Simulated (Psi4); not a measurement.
# C2H5O (ethoxy radical) at UCAM-B3LYP/aug-cc-pVDZ

Aim: the vertical doublet–quartet gap of C2H5O (ethoxy radical) at UCAM-B3LYP/aug-cc-pVDZ, from 2 runs. 

The calculation is run with Psi4 1.11.

2 further runs of the same task are left out: 2 set aside as unsound or not needed.

**1. The molecule**

The species is C2H5O (8 atoms), meant as a doublet with charge 0. As SMILES, `CC[O]`. Geometry: relaxed at PBE0-D4/def2-TZVP.

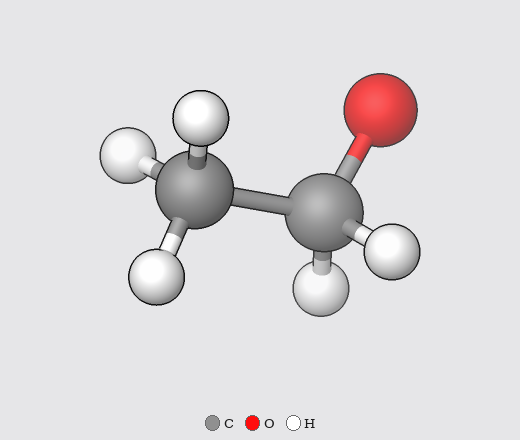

The structure, seen from a chosen angle (carbon grey, oxygen red, hydrogen white).

**2. A single-point energy at UCAM-B3LYP/aug-cc-pVDZ**

File calc.inp:

```
memory 1.6 GB

molecule {
  0 2
  C     -0.448800     0.594100    -0.264500
  C      0.392800    -0.560600     0.239800
  O      1.676500    -0.263400     0.560000
  H     -1.464700     0.263300    -0.495200
  H     -0.010900     1.018500    -1.170000
  H     -0.505800     1.382200     0.488700
  H      0.422200    -1.394700    -0.489000
  H     -0.061300    -1.039300     1.130100
  symmetry c1
  no_reorient
  no_com
}

set reference uks
set puream true
set e_convergence 1e-09
set d_convergence 1e-08
set scf_type pk
set dft_radial_points 99
set dft_spherical_points 590
set maxiter 100

e_tot, wfn = energy("cam-b3lyp/aug-cc-pVDZ", return_wfn=True)
oeprop(wfn, "WIBERG_LOWDIN_INDICES", "DIPOLE", "MULLIKEN_CHARGES")
```

Command:

```console
$ psi4 calc.inp calc.out -n 1
```

calc.out, shortened:

```text
[...]
  Running in c1 symmetry.
[...]
  Nuclear repulsion =   74.512142623953608
[...]
  Multiplicity = 2
[...]
  Nalpha       = 13
  Nbeta        = 12
[...]
    Number of basis functions: 114
[...]
   @UKS iter   1:  -154.07761907498391   -4.61429e-01   5.80451e-03 DIIS/ADIIS
[...]
   @UKS iter  17:  -154.31494185937444   -8.29061e-11   4.83269e-09 DIIS
[...]
   @S^2 Observed:                7.543967546E-01
[...]
    Orbital Energies [Eh]
    ---------------------
    Alpha Occupied:
       1A    -19.269102     2A    -10.320914     3A    -10.257127
       4A     -1.122265     5A     -0.835006     6A     -0.698885
       7A     -0.576423     8A     -0.539608     9A     -0.499747
      10A     -0.465364    11A     -0.454309    12A     -0.388035
      13A     -0.357252
    Alpha Virtual:
      14A      0.011396    15A      0.028943    16A      0.032309
      17A      0.041407    18A      0.062858    19A      0.082521
      20A      0.090076    21A      0.111715    22A      0.114556
      23A      0.122088    24A      0.134599    25A      0.135363
[...]
  @UKS Final Energy:  -154.31494185937444
   => Energetics <=
    Nuclear Repulsion Energy =             74.5121426239536078
    One-Electron Energy =                -356.2073257322334712
    Two-Electron Energy =                 142.7385437970926887
    DFT Exchange-Correlation Energy =     -15.3583025481872468
    Empirical Dispersion Energy =           0.0000000000000000
    VV10 Nonlocal Energy =                  0.0000000000000000
    Total Energy =                       -154.3149418593744429
[...]
 Multipole Moments:
 ------------------------------------------------------------------------------------
     Multipole            Electronic (a.u.)      Nuclear  (a.u.)        Total (a.u.)
 ------------------------------------------------------------------------------------
 L = 1.  Multiply by 2.5417464519 to convert [e a0] to [Debye]
 Dipole X            :        -22.4589955           21.6477576           -0.8112379
 Dipole Y            :          2.9682123           -3.1675589           -0.1993466
 Dipole Z            :         -7.3730028            7.1741563           -0.1988466
 Magnitude           :                                                    0.8587118
[...]
  Mulliken Charges: (a.u.)
   Center  Symbol    Alpha    Beta     Spin     Total
       1     C     2.59708  2.60391 -0.00683  0.79900
       2     C     2.46071  2.54435 -0.08365  0.99494
       3     O     4.67583  3.77564  0.90019 -0.45147
       4     H     0.61193  0.61273 -0.00081 -0.22466
       5     H     0.62144  0.61934  0.00210 -0.24078
       6     H     0.62142  0.61940  0.00201 -0.24082
       7     H     0.70543  0.61268  0.09276 -0.31811
       8     H     0.70616  0.61194  0.09421 -0.31810
   Total alpha = 13.00000, Total beta = 12.00000, Total charge = -0.00000
[...]
```

Run time: 78 s. Hardware: 1 thread of Intel Xeon 6975P-C (Granite Rapids), shared host; peak memory 0.85 GiB.

**3. The quartet: energy and forces at UCAM-B3LYP/aug-cc-pVDZ**

File input.in:

```
memory 1600 MB

molecule m {
  0 4
  C     -0.448800     0.594100    -0.264500
  C      0.392800    -0.560600     0.239800
  O      1.676500    -0.263400     0.560000
  H     -1.464700     0.263300    -0.495200
  H     -0.010900     1.018500    -1.170000
  H     -0.505800     1.382200     0.488700
  H      0.422200    -1.394700    -0.489000
  H     -0.061300    -1.039300     1.130100
  symmetry c1
}

set {
  basis                aug-cc-pVDZ
  reference            uks
  puream               true
  e_convergence        1e-09
  d_convergence        1e-08
  scf_type             pk
  dft_radial_points    99
  dft_spherical_points 590
  maxiter              100
}

e_tot, wfn = gradient('cam-b3lyp', return_wfn=True)
oeprop(wfn, 'DIPOLE', 'MULLIKEN_CHARGES', 'MAYER_INDICES')
```

Command:

```console
$ psi4 input.in input.out -n 1
```

input.out, shortened:

```text
[...]
  Running in c1 symmetry.
[...]
  Nuclear repulsion =   74.512142623953608
[...]
  Multiplicity = 4
[...]
  Nalpha       = 14
  Nbeta        = 11
[...]
    Number of basis functions: 114
[...]
   @UKS iter   1:  -153.82661071151475   -2.10421e-01   5.77179e-03 DIIS/ADIIS
[...]
   @UKS iter  17:  -154.06335814004854   -1.98384e-11   6.53517e-09 DIIS
[...]
   @S^2 Observed:                3.761094564E+00
[...]
  @UKS Final Energy:  -154.06335814004854
   => Energetics <=
    Nuclear Repulsion Energy =             74.5121426239536078
    One-Electron Energy =                -353.1195903323105085
    Two-Electron Energy =                 139.7372892319191919
    DFT Exchange-Correlation Energy =     -15.1931996636108053
    Empirical Dispersion Energy =           0.0000000000000000
    VV10 Nonlocal Energy =                  0.0000000000000000
    Total Energy =                       -154.0633581400485355
[...]
  -Total Gradient:
     Atom            X                  Y                   Z
    ------   -----------------  -----------------  -----------------
       1        0.000972378464    -0.026014273178     0.006032121394
       2       -0.046857953443    -0.029044102679    -0.007638002905
       3        0.047939806085     0.015187799868     0.011130270819
       4        0.003186828067     0.011934788884    -0.001680026842
       5       -0.002916413942     0.001432845034     0.003010597978
       6       -0.000690585944    -0.000216025936    -0.004382644620
       7       -0.006870713428     0.017717863182     0.016841404557
       8        0.005246674390     0.009004740919    -0.023311529240
[...]
 Multipole Moments:
 ------------------------------------------------------------------------------------
     Multipole            Electronic (a.u.)      Nuclear  (a.u.)        Total (a.u.)
 ------------------------------------------------------------------------------------
 L = 1.  Multiply by 2.5417464519 to convert [e a0] to [Debye]
 Dipole X            :          4.2432820           -4.0648716            0.1784104
 Dipole Y            :          0.7455623            0.5872800            1.3328423
 Dipole Z            :          1.1030083           -1.3453844           -0.2423760
 Magnitude           :                                                    1.3663985
[...]
```

It took 1.8 min on 1 thread of Intel Xeon 6975P-C (Granite Rapids), shared host; peak memory 0.85 GiB.

**4. Results**

At UCAM-B3LYP/aug-cc-pVDZ:

```
                                        quantity          value
                           doublet: total energy  -154.31494 Eh
                          doublet: dipole moment         2.18 D
     doublet: HOMO energy (highest over α and β)       -9.15 eV
      doublet: LUMO energy (lowest over α and β)       -2.39 eV
                                   doublet: ⟨S²⟩          0.754
                           quartet: total energy  -154.06336 Eh
                          quartet: dipole moment         3.47 D
     quartet: HOMO energy (highest over α and β)       -2.91 eV
                                   quartet: ⟨S²⟩          3.761
               quartet: largest force on an atom     2.862 eV/Å
vertical energy of the quartet above the doublet       6.846 eV
```

At this shape the quartet lies 6.85 eV (661 kJ/mol) above the doublet. Mulliken charges (doublet) run from -0.45 on O3 to +0.99 on C2; in a basis this large or diffuse they mean little.
